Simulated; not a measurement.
# Work function of Cu(100) under Na

PBE in the unnamed code; the work function is that of the covered face.

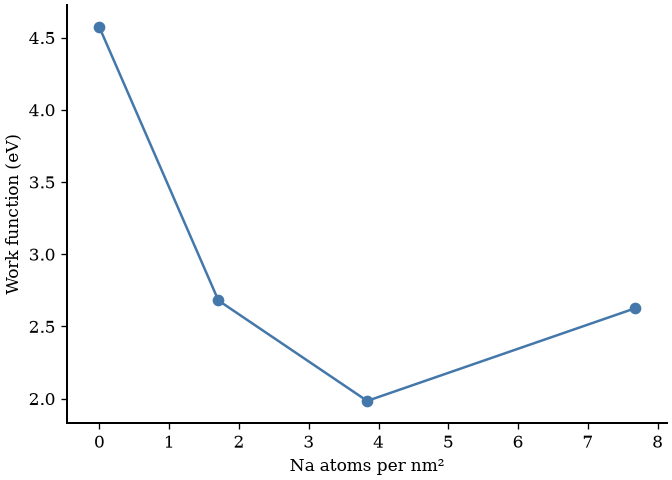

The clean face has 4.57 eV. With Na the work function falls to 1.98 eV at 3.8 per nm², and then rises again to 2.63 eV. The change per atom is largest for the thinnest layers; as the atoms come closer their dipoles weaken each other. Na was placed in hollows in every run. Whether layers this dense form on the real surface, or with other sites, isn't tested.

Unless a measurement is named, the values are calculated.

Wall times in the study that this comes from, which may hold more runs than are used here (unnamed code, PBE, cutoff 420 eV), all on 4 threads of Arm Neoverse V1, shared host:

| run | formula | atoms | k-mesh | wall time |
| --- | --- | --- | --- | --- |
| relaxation of atoms | Cu | 4 | 12×12×1 | 21 s |
| relaxation of atoms | NaCu36 | 37 | 4×4×1 | 14 min |
| relaxation of atoms and DOS | NaCu16 | 17 | 6×6×1 | 3.4 min |
| relaxation of atoms and DOS | NaCu8 | 18 | 6×6×1 | 3.8 min |
